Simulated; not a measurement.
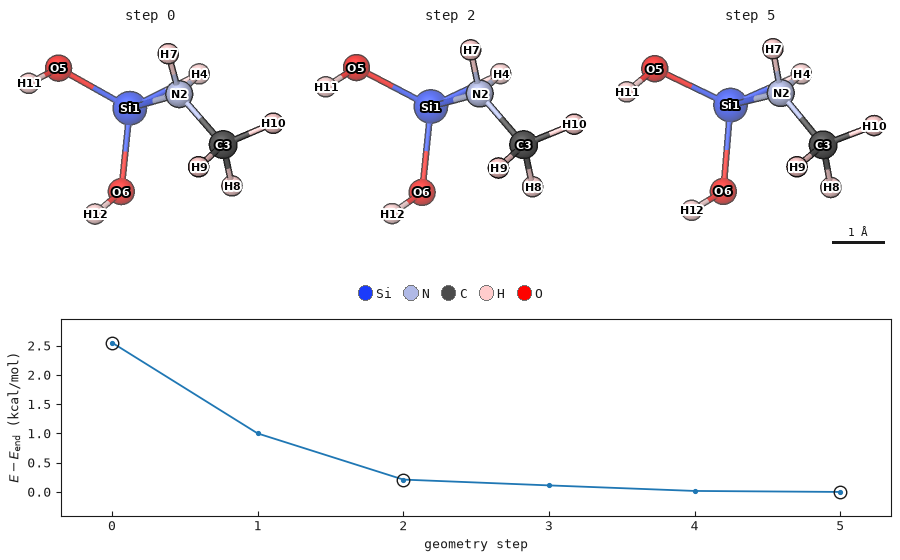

Frames of a constrained relaxation of CH7NO2Si, marked on the history of the run. The picture is a ball-and-stick view, seen at a tilt.

The reaction that was planned forms N2–H4 and breaks Si1–N2, Si1–H4 (atoms numbered from 1 in input order).

Method: RKS PBE0-D4/def2-SVP. (held fixed: the distance between atoms 2 (N) and 4 (H), the distance between atoms 1 (Si) and 2 (N), the distance between atoms 1 (Si) and 4 (H), counting from 1; force threshold 0.04 eV/Å; at most 150 steps)

**What happens along the run?**

The energy falls by 2.55 kcal/mol in 5 geometry steps. Largest force component left free by the constraints: 1.4 eV/Å at the start, 0.036 eV/Å at the end. The atom that moves furthest after the best rigid fit is H11 (0.17 Å). Largest moves by element: H 0.17 Å, O 0.08 Å, Si 0.06 Å, N 0.04 Å, C 0.01 Å. Some distances before and after: Si1–O5 1.628 → 1.677 Å, C3–H8 1.090 → 1.101 Å, N2–H7 1.013 → 1.020 Å, C3–H10 1.097 → 1.103 Å. Among the angles between lasting bonds that change: H4–N2–H7 111.9° → 106.2°, Si1–O5–H11 122.2° → 117.3°, H4–Si1–O5 115.2° → 119.9°. The run took 6 s on 8 threads of Arm Neoverse V1 (shared host). From step 0 to 2: H7 moves most (0.10 Å), energy −2.34 kcal/mol. From step 2 to 5: H11 moves most (0.10 Å), energy −0.21 kcal/mol.

| step | E − E(0), kcal/mol | largest force component, eV/Å |
| --- | --- | --- |
| 0 | 0.00 | 1.3767 |
| 1 | -1.55 | 0.8337 |
| 2 | -2.34 | 0.1630 |
| 3 | -2.44 | 0.0979 |
| 4 | -2.53 | 0.0776 |
| 5 | -2.55 | 0.0358 |
